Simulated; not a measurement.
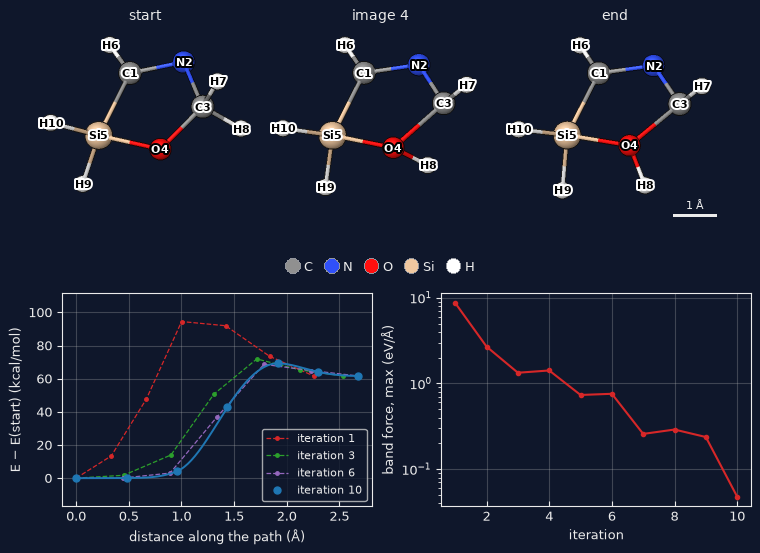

NEB run on C$_{2}$H$_{5}$NOSi. Images are numbered from 0 (start) to 6 (end). The plot follows the band through its iterations. A ball-and-stick model, seen from a free direction.

Method: UKS PBE/STO-3G. Set-up: 5 movable images; climbing image; force threshold 0.05 eV/Å; iteration limit 42; starting path through a guess of the saddle point.

Question: Judge this run.

Answer: The result is final at these settings. The band converged in 10 iterations. The largest component of the band force went from 8.7 to 0.048 eV/Å. The climbing image converged on the top of the path. Its vibrational analysis gives one imaginary mode (1029i cm⁻¹), as a transition state must have. The first iteration put the highest image at 94.5 kcal/mol. The highest point, image 4, lies 69.3 kcal/mol above the start and 7.6 kcal/mol above the end; the end is at +61.7 kcal/mol relative to the start.

Limits of the set-up: STO-3G is a minimal basis, so the numbers are rough.

Wall-clock times: PBE/STO-3G vibrational analysis, 3.4 min; PBE/STO-3G path search (10 atoms), 4.3 min. They ran on one thread of Intel Xeon Platinum 8175M (Skylake/Cascade Lake). Each time covers all that its run computed. The hosts were shared with other jobs. The program was a development build.
